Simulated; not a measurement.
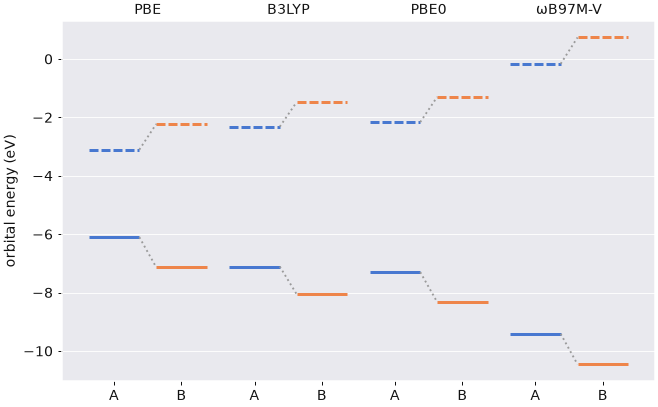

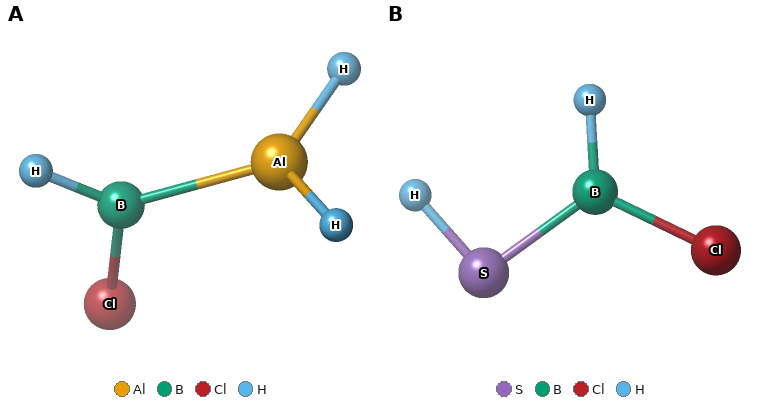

One change: A, AlBH₃Cl (SMILES [AlH2][BH]Cl), becomes B, BH₂SCl (SMILES SBCl). AlH₂ on B is replaced by SH. HOMO (solid) and LUMO (dashed) computed in def2-TZVPP at PBE0-D4/def2-TZVP geometries, both minima by their frequencies, gas phase. Empty levels above zero depend strongly on the basis.

> What does the change do to HOMO and LUMO?

PBE: the HOMO falls by 1.03 eV, the LUMO rises by 0.88 eV, and the separation goes from 3.00 to 4.90 eV. B3LYP: the HOMO falls by 0.95 eV, the LUMO rises by 0.84 eV, and the separation goes from 4.79 to 6.58 eV. PBE0: the HOMO falls by 1.02 eV, the LUMO rises by 0.86 eV, and the separation goes from 5.14 to 7.02 eV. ωB97M-V: the HOMO falls by 1.05 eV, the LUMO rises by 0.90 eV, and the separation goes from 9.25 to 11.20 eV.

> Do the functionals agree on the effect?

They agree on the direction for both levels; the HOMO shift lies between −1.05 and −0.95 eV and the LUMO shift between 0.84 and 0.90 eV, while the separations themselves differ by up to 6.3 eV between functionals.
